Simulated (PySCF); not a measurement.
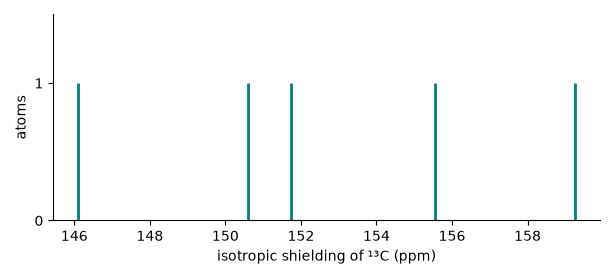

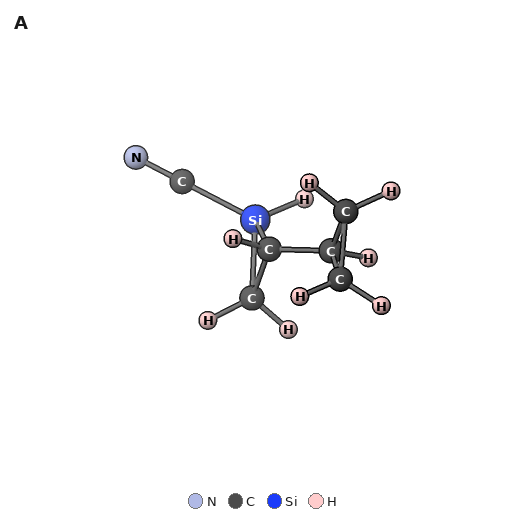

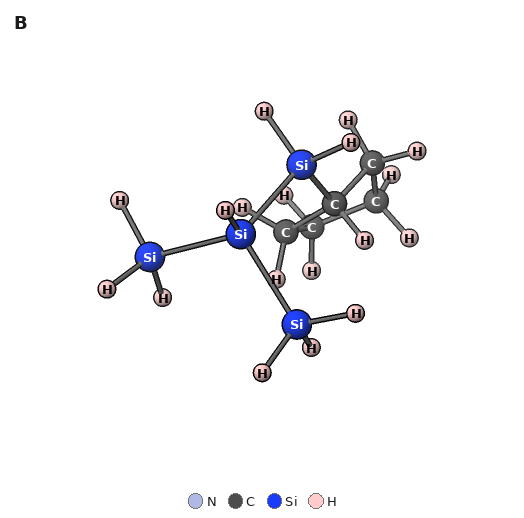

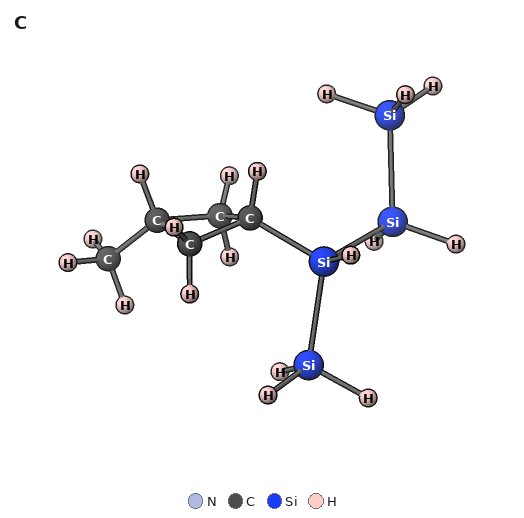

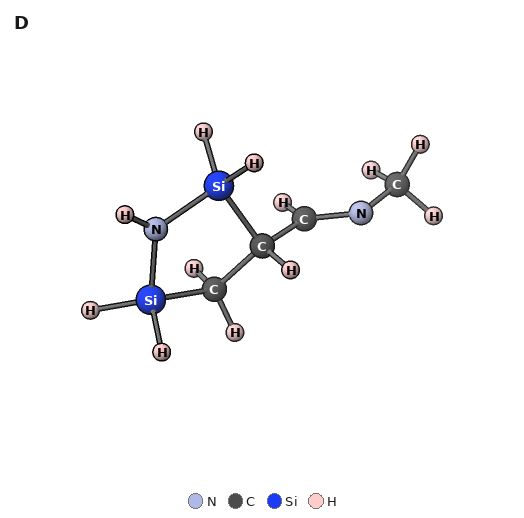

The sticks are computed shieldings of one of the molecules, for one fixed geometry (PBE0-D3(BJ)/def2-SVP) with near-equal lines merged to their mean. Low shielding means a high chemical shift. Method: GIAO CAM-B3LYP/pcSseg-1 NMR shielding, non-relativistic, gas phase (PySCF 2.14.0).

Match the spectrum to a structure.

B, `[SiH3][SiH]([SiH3])[SiH2]C1CCCC1`. Its 5 C atoms give lines at 146.1, 150.6, 151.7, 155.5, 159.2 ppm.

Time and hardware: 4 timed runs behind this (CAM-B3LYP/pcSseg-1 NMR shielding; inputs of 17 to 27 atoms) took 62 s to 3.4 min of wall time each, on one thread of Arm Neoverse N1. The hosts were shared, so the times are rough.
